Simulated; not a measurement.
## Electronic structure of C9H18CuN3 (Cu(amdMe)(CNtBu)) (charge +1, doublet) in real space

The calculation's input:

```
crystal:
  periodic: [false, false, false]
  atoms:
    - {symbol: Cu, position_ang: [0.450599, 0.776644, 0.251901]}
    - {symbol: N, position_ang: [2.266437, 1.723960, 0.260391]}
    - {symbol: C, position_ang: [3.661056, 1.495592, -0.006143]}
    - {symbol: C, position_ang: [1.705706, 2.945381, 0.188739]}
    - {symbol: C, position_ang: [2.443555, 4.231837, -0.008387]}
    - {symbol: N, position_ang: [0.367916, 2.822107, 0.276294]}
    - {symbol: C, position_ang: [-0.525279, 3.921206, 0.027657]}
    - {symbol: H, position_ang: [4.016079, 1.986263, -0.939809]}
    - {symbol: H, position_ang: [3.857634, 0.409941, -0.064901]}
    - {symbol: H, position_ang: [4.281883, 1.901258, 0.827768]}
    - {symbol: H, position_ang: [2.511674, 4.468093, -1.092768]}
    - {symbol: H, position_ang: [3.474936, 4.175845, 0.385607]}
    - {symbol: H, position_ang: [1.920951, 5.075549, 0.480078]}
    - {symbol: H, position_ang: [-1.567246, 3.555948, -0.011301]}
    - {symbol: H, position_ang: [-0.291556, 4.472433, -0.910686]}
    - {symbol: H, position_ang: [-0.462244, 4.662427, 0.859581]}
    - {symbol: C, position_ang: [-0.474115, -0.821418, 0.121279]}
    - {symbol: N, position_ang: [-1.061785, -1.837092, 0.047673]}
    - {symbol: C, position_ang: [-1.784564, -3.086791, -0.026837]}
    - {symbol: C, position_ang: [-3.111401, -2.903678, 0.735691]}
    - {symbol: C, position_ang: [-2.033520, -3.393806, -1.516343]}
    - {symbol: C, position_ang: [-0.908207, -4.171958, 0.628779]}
    - {symbol: H, position_ang: [-3.727011, -2.104682, 0.279007]}
    - {symbol: H, position_ang: [-3.682653, -3.850873, 0.693532]}
    - {symbol: H, position_ang: [-2.929597, -2.653673, 1.798889]}
    - {symbol: H, position_ang: [-2.587180, -4.348893, -1.596885]}
    - {symbol: H, position_ang: [-1.078994, -3.496937, -2.067854]}
    - {symbol: H, position_ang: [-2.639537, -2.598710, -1.992256]}
    - {symbol: H, position_ang: [-0.705612, -3.933703, 1.690922]}
    - {symbol: H, position_ang: [0.055707, -4.282472, 0.095302]}
    - {symbol: H, position_ang: [-1.443612, -5.139801, 0.585090]}
basis:
  gaussian: {orbitals: def2-TZVP, fitting: {mean_field: def2-universal-jkfit}, initial_orbitals: start.molden}
total_charge: 1
magnetization: {spin_polarized: true, initial_magnetization: 1}
hamiltonian: {xc: pbe0, dispersion: d4}
scf: {omitted_lower_state_checks: [starts]}
output: {orbitals: {seedname: orbitals}}
```

Launched as:

```sh
dft run in.yaml --threads 2 --pin off --events-out ev --progress --plain --max-ram 32768MiB --backend cuda --devices 0, --max-vram 18GiB
```

Geometry: PBE-D4/def2-SVP.

Level of theory: UKS PBE0-D4/def2-TZVP.

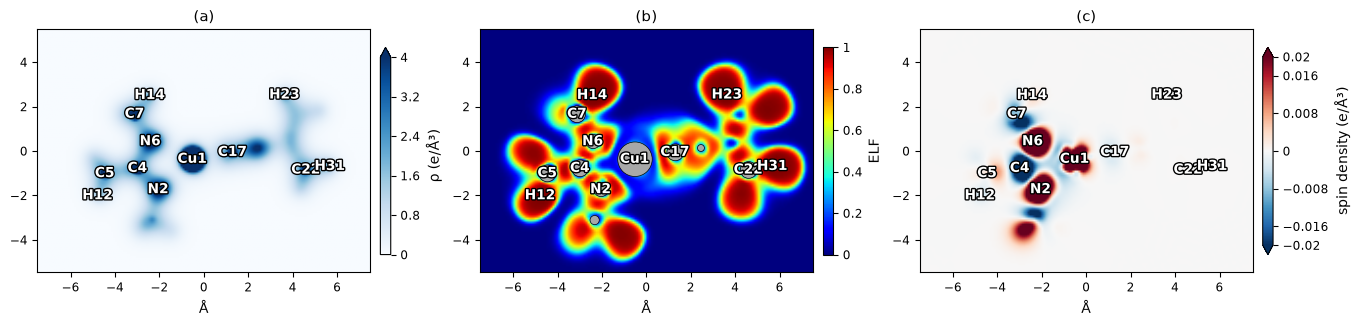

Figure 1. (a) total electron density; (b) ELF; (c) spin density (α minus β) on the plane of atoms Cu1, N2 and C4. Grey discs cover the atomic cores in the ELF map.

Q: What do the fields say about this system?

A: The section cuts through Cu, N, C and H sites.
C–C (1.50 Å): the density is about 1.8 e/Å³ at the midpoint; the ELF peaks at about 0.95 between the atoms: a covalent bond.
C–Cu (1.85 Å): the density is about 0.86 e/Å³ at the midpoint; the ELF peaks at about 0.90 in the valence shell of C, 0.6 Å from its nucleus, and is about 0.25 at the midpoint.
Cu–N (2.05 Å): ρ at the midpoint is about 0.53 e/Å³; the ELF peaks at about 0.95 in the valence shell of N, 0.6 Å from its nucleus, and is about 0.15 at the midpoint.
C–H (1.10 Å): ρ at the midpoint is about 2 e/Å³; the ELF climbs to about 1 towards the hydrogen, as it does in any bond to H (an ordinary covalent bond to hydrogen).
C–N (1.35 Å): the density is about 2.5 e/Å³ at the midpoint; the ELF peaks at about 0.90 between the atoms (localised, covalent bonding).
The unpaired spin (1 electron) lies mostly on N2 (about 0.4), N6 (about 0.4) and Cu1 (about 0.1), in electrons by Hirshfeld's partition, with opposite, polarisation-induced spin on C4.

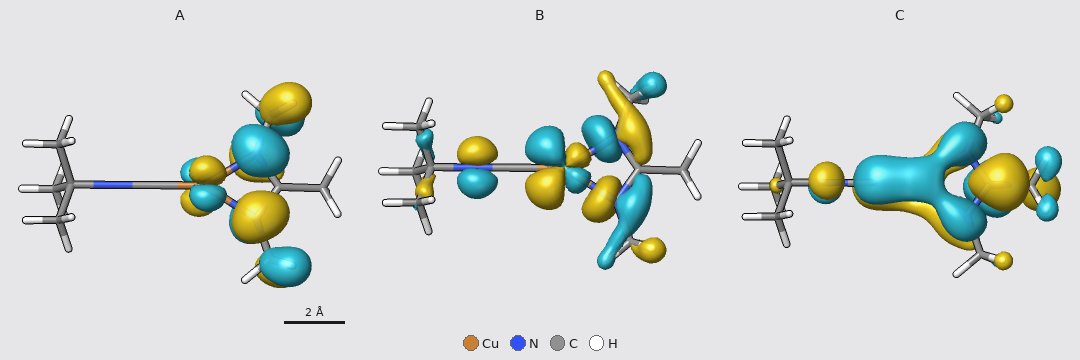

Figure 2. Three frontier orbitals at ±0.08 Å⁻³ᐟ² (yellow and cyan are the two phases), in no order.

Q: Which picture is the HOMO−1, the HOMO and the LUMO? All are α orbitals.

A: A is the HOMO−1 (α) (−11.16 eV). By Hirshfeld shares it lies mainly on Cu1 (about 25 %), N2 (about 25 %) and N6 (about 25 %). B is the HOMO (α) (−10.64 eV). By Hirshfeld shares it lies mainly on Cu1 (about 60 %), N2 (about 10 %) and N6 (about 10 %). C is the LUMO (α) (−4.34 eV). It lies mainly on C4 (about 30 %), Cu1 (about 10 %), N2 (about 10 %), N6 (about 10 %), C17 (about 10 %) and C5 (about 5 %).

Q: What is the gap between the highest occupied and lowest empty α orbitals?

A: 6.30 eV between the orbital energies.

Timing: the PBE0-D4/def2-TZVP single point behind this (31 atoms in its input) took 4.4 s on one NVIDIA H100 GPU, with 2 threads of AMD EPYC 7R13. The host and GPU were shared with other jobs. The program was a development build.
